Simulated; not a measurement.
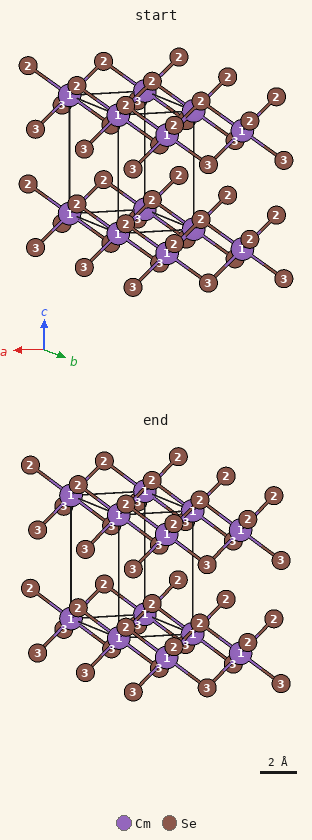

The structure of crystalline CmSe2 (built on the CdI2 type) before (top) and after (bottom) a relaxation, at one scale.

Style: ball-and-stick. Shown: the cell of the calculation, repeated 1 × 2 × 1 with one cell outlined, from a free direction.

Computed with DFT PBE, spin-orbit coupling, plane waves, PAW. Settings: plane-wave cutoff 420 eV; k-point mesh 10 × 10 × 6; occupations gaussian; smearing width 0.05 eV; spin-orbit; cell relaxed at fixed volume; force threshold 0.02 eV/Å; at most 40 steps.

> Describe what moved and what it gained.

After 3 accepted moves (4 points after the start) the energy has fallen by 11.6 meV per cell of the calculation. Largest force component: 0.045 eV/Å at the start, 0.0047 eV/Å at the end. Pressure: −0.89 GPa at the start and −0.14 GPa at the end. At 1 point the geometry stayed and the basis and grid were re-selected for the new cell (energy shift of less than 0.05 meV per cell of the calculation at most each time). The largest moves relative to the cell, 0.014 Å, are those of Se2 and Se3. Se3 goes along +c. Cm stays in place. The drawn cell changes at constant volume: a = b 4.272 → 4.189 Å (−2.0 %), c 7.023 → 7.306 Å (+4.0 %). Among the contacts that change: Cm1–Se2 2.862 → 2.844 Å. The space group stays P-3m1 (No. 164). The run may lie on a higher electronic state than the lowest, so the end point isn't shown to be the ground-state structure.

Timing: the PBE fixed-volume relaxation with spin-orbit coupling behind this (3 atoms in its input) took 68 s on 4 threads (processor not recorded). The program was a development build.
